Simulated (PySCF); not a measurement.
**C₆H₉FO₂: density, localisation and related maps**

The calculation's input:

```
{"job": {"kind": "nmr", "xc": "PBE0", "basis": "pcSseg-1"}, "charge": 0, "multiplicity": 1}
F     -0.066973    -0.267626    -1.541954
C      0.285542     0.093248    -0.248328
C     -0.928563     0.005723     0.625930
C     -1.926792    -1.091991     0.405560
C     -2.278912     0.324807     0.067102
C      1.495063    -0.769479     0.164760
O      2.578969     0.125144     0.187185
C      2.166171     1.257928    -0.507680
O      0.788527     1.377365    -0.260285
H     -0.718458     0.310543     1.655072
H     -2.381440    -1.554574     1.284826
H     -1.744154    -1.771692    -0.430318
H     -2.329408     0.592624    -0.990230
H     -2.978292     0.860574     0.713002
H      1.632489    -1.574761    -0.577342
H      1.368015    -1.212579     1.163219
H      2.348366     1.156167    -1.597892
H      2.681273     2.146994    -0.117044
```

Command:

```sh
OMP_NUM_THREADS=1 python probes_run.py task.json out
```

Geometry: PBE0-D3(BJ)/def2-SVP.

Theory: PBE0/pcSseg-1, SCF density, gas phase, non-relativistic in PySCF.

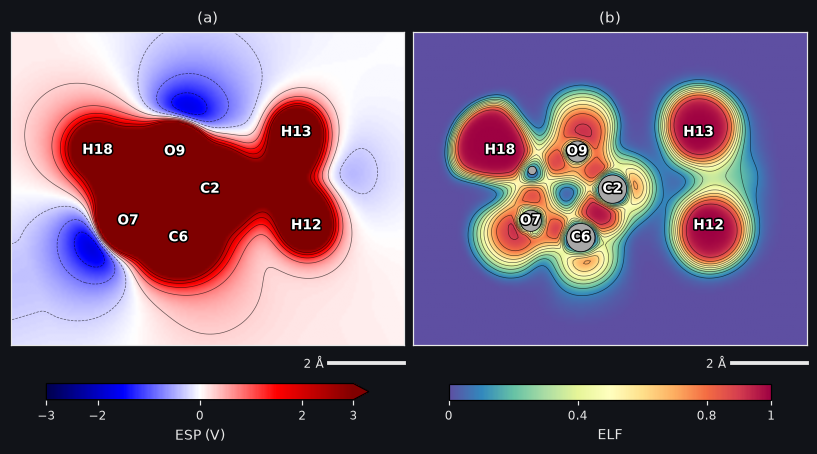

Figure 1. (a) electrostatic potential; (b) ELF on the plane of atoms C2, C6 and O7. Grey discs cover the atomic cores in the ELF map.

### What do the fields say about this system?

- The section cuts through C, O and H sites.
- C–O (1.38 Å): the ELF peaks at about 0.85 between the atoms: a shared but strongly polarised pair.
- C–C (1.54 Å): the ELF peaks at about 0.95 between the atoms (a shared electron pair).
- The ELF also peaks beside O7 and O9, away from the bonds: lone-pair regions.
- In this plane, outside the dense part of the molecule, the potential is most negative (−1.8 V) near O7.

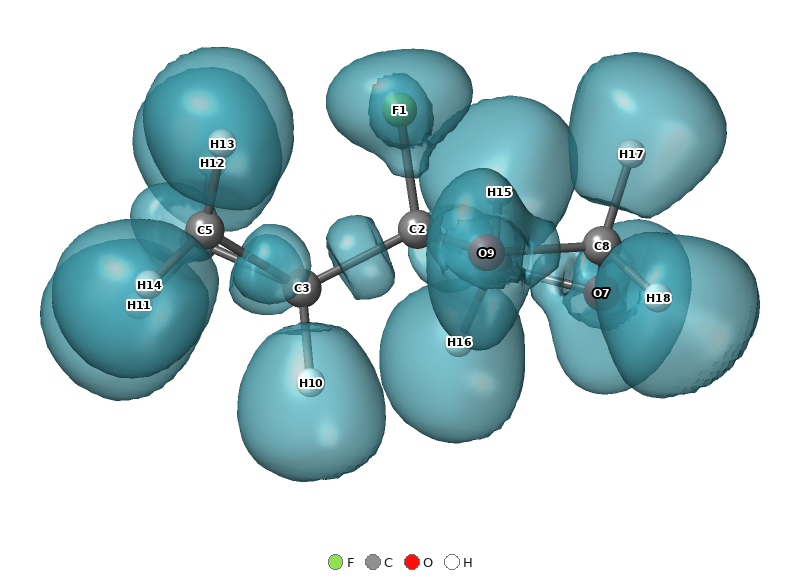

Figure 2. Isosurface of the ELF at 0.75 (cyan), seen from one side. Only the valence region is drawn (cores and ρ < 0.01 e/Å³ removed).

### Where are the electrons localised?

The surface consists of five regions between bonded C–C atoms (shared pairs), nine regions around hydrogen nuclei, one region on F in which the atom's valence shell and bonds are merged and two regions on O in which the atom's valence shell and bonds are merged. Along the contacts the grid gives the following. C–F (1.39 Å): the ELF peaks at about 0.85 between the atoms, as expected for a polar covalent bond.

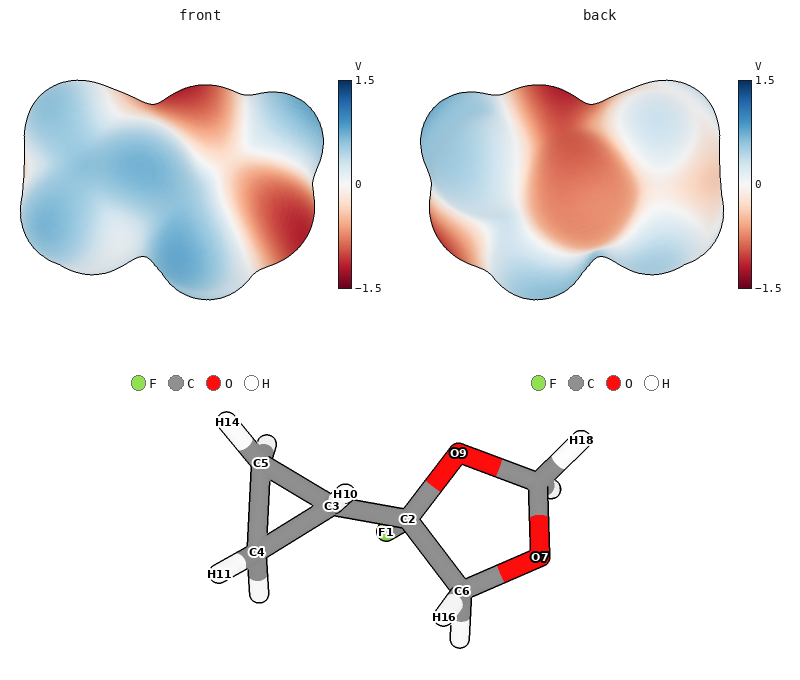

Figure 3. The molecular electrostatic potential painted on the density surface at 0.001 e/bohr³, seen from the front and from behind; red is negative and blue positive. The bare structure is drawn below in the same view.

### Where is the surface potential most negative and most positive?

The most negative region (about −1.1 V, or −25 kcal/mol for a unit charge) lies over O7 and O9, the most positive (about +0.7 V, or +16 kcal/mol for a unit charge) over H10, H16 and H18.

### How polar is the molecule by this calculation?

Its dipole moment is 1.12 D.

Time and hardware: the PBE0/pcSseg-1 NMR shielding run behind this (18 atoms in its input) took 71 s (wall time) on one thread of Arm Neoverse N1, with a peak memory of 0.9 GiB. The host was shared, so the time is rough.
